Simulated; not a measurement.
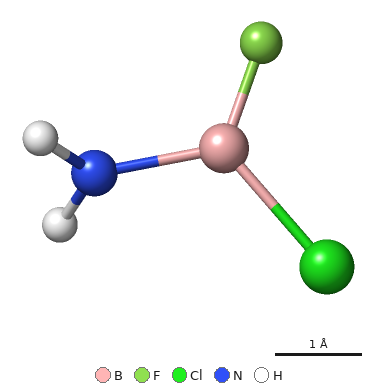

BNH₂ClF, before the relaxation. The picture is a ball-and-stick view, seen face on.

The run prepares the start of a later molecular dynamics calculation, from a guessed geometry.

Level of theory: RKS LDA/def2-SVP.

The input:
```yaml
crystal:
  periodic: [false, false, false]
  atoms:
    - { symbol: B, position_ang: [0.0, 0.0, 0.0] }
    - { symbol: F, position_ang: [0.0, 0.0, 1.32] }
    - { symbol: Cl, position_ang: [1.6108, 0.0, -0.93] }
    - { symbol: "N", position_ang: [-1.3423, 0.0, -0.775] }
    - { symbol: H, position_ang: [-2.0112, -0.8164, -0.6764] }
    - { symbol: H, position_ang: [-1.5914, 0.8164, -1.4036] }
basis:
  gaussian: { orbitals: def2-SVP }
hamiltonian:
  xc: lda
relax:
  f_tol: 0.02
  max_steps: 40
```

Launched with:
```bash
dft run input.yaml --threads 1 --pin off --max-ram 2048MiB --backend cpu --events-out ev --progress --plain --runs-dir out
```

Q: Where does the relaxation end?

A: After 6 geometry steps the energy has fallen by 1.210 eV. The largest force component goes from 2.5 to 0.016 eV/Å. The atom that moves furthest after the best rigid fit is H5 (0.70 Å). By element the largest moves are H 0.70 Å, Cl 0.43 Å, F 0.43 Å, B 0.09 Å, N 0.09 Å. Some distances before and after: B1–N4 1.550 → 1.389 Å, B1–Cl3 1.860 → 1.763 Å, N4–H5 1.060 → 1.022 Å, B1–F2 1.320 → 1.326 Å. Among the angles between lasting bonds that change: H5–N4–H6 120.0° → 115.7°, B1–N4–H6 120.0° → 122.6°. Among other motions, groups turn about B1–N4 by about 65°.

Final geometry:

```xyz
6

B    -0.0514   -0.0387   -0.0616
F    -0.0048   -0.4144    1.2088
Cl    1.4582    0.3992   -0.8591
N    -1.2614    0.0071   -0.7429
H    -2.1426   -0.2447   -0.2901
H    -1.3322    0.2916   -1.7202
```

The end point in the same view:

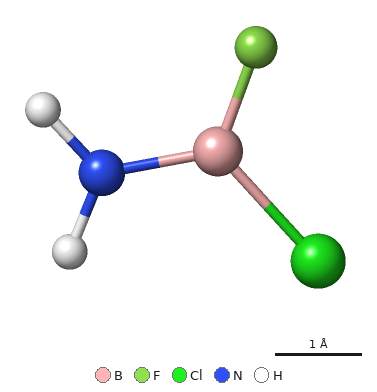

The LDA/def2-SVP relaxation behind this (6 atoms in its input) took 9.2 s of wall time on one thread of Arm Neoverse V2, with a peak memory of 0.15 GiB. The host was shared with other jobs. The program was a development build.
